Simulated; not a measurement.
# B on Zr(0001): the work function

The potential energy of an electron, averaged over planes parallel to the surface, for a clean slab of Zr(0001) and one with B on its upper face (PBE). Zero is each slab's Fermi level.

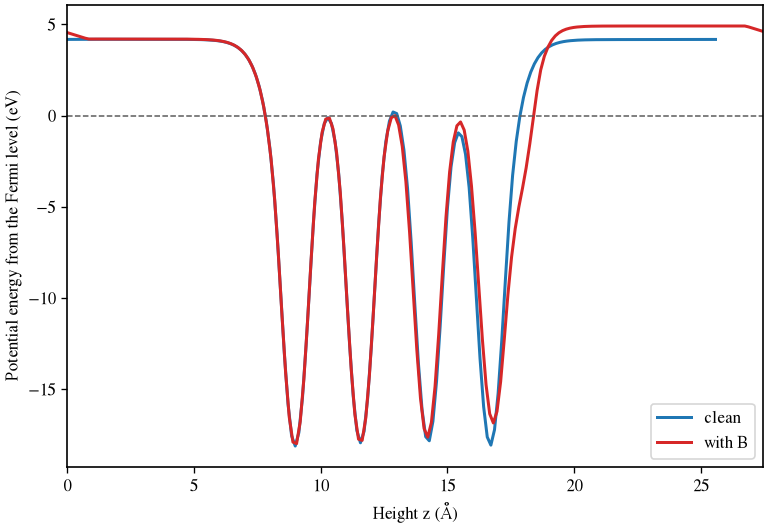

There is one B atom to 18.1 Å² of surface. B raises the work function of the covered face from 4.17 to 4.91 eV; the bare lower face of the same slab stays at 4.19 eV. A rise means that the layer carries a dipole with its negative end outwards, of 0.07 e Å for each adsorbate. The slopes at the cell's edges are the counter-step of the dipole correction.

Unless a measurement is named, the values are calculated.

Run times and hardware (PBE, cutoff 420 eV), all on 4 threads of Arm Neoverse V1, shared host:

| run | formula | atoms | k-mesh | wall time |
| --- | --- | --- | --- | --- |
| relaxation of atoms | Zr | 4 | 12×12×1 | 13 s |
| relaxation of atoms and DOS | Zr8B | 18 | 6×6×1 | 6.8 min |
